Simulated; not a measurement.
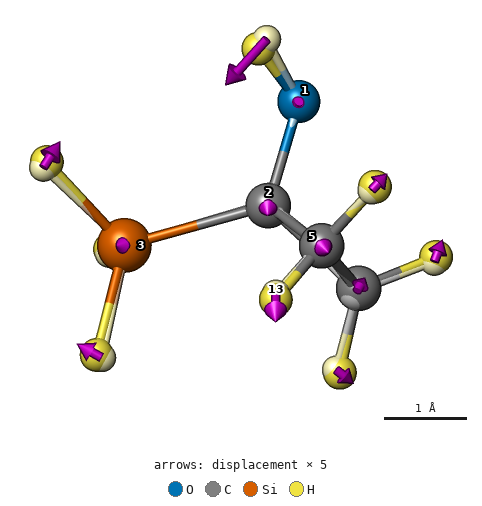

A relaxation of C3H8OSi (coarse preliminary run). The starting structure is drawn faded, the final one solid; purple arrows show the displacements, magnified 5 times. The two geometries are superimposed by the best rigid fit.

Style: ball-and-stick. Shown at a tilt.

The start comes from a force field.

Level of theory: RKS PBE-D4/def2-SVP. Set-up: force threshold 0.03 eV/Å; at most 200 steps.

> Which element moves most?

Hydrogen: up to 0.16 Å, against 0.06 Å for carbon.

> Describe the change and its energy.

Over 6 geometry steps the energy falls by 39.6 kJ/mol. Largest force component: 2.4 eV/Å at the start, 0.028 eV/Å at the end. An H atom moves most after the best rigid fit: 0.16 Å. By element the largest moves are H 0.16 Å, C 0.06 Å, Si 0.04 Å, O 0.03 Å. Some distances before and after: H–Si 1.431 → 1.504 Å, C–H 1.040 → 1.102 Å, C–C 1.461 → 1.509 Å, H–O 1.024 → 0.977 Å. Bond angles that change, for instance: C–O–H 114.1° → 106.7°, H–C–H 110.5° → 115.0°, C–C–H 120.6° → 117.1°.

Timing: the run behind this (13 atoms in its input) took 6.5 s on 4 threads of Intel Xeon Platinum 8488C. Command: `dft run in.yaml --threads 4 --pin off --events-out ev --progress --plain --max-ram 10444MiB`. The host was shared, and the program was a development build.
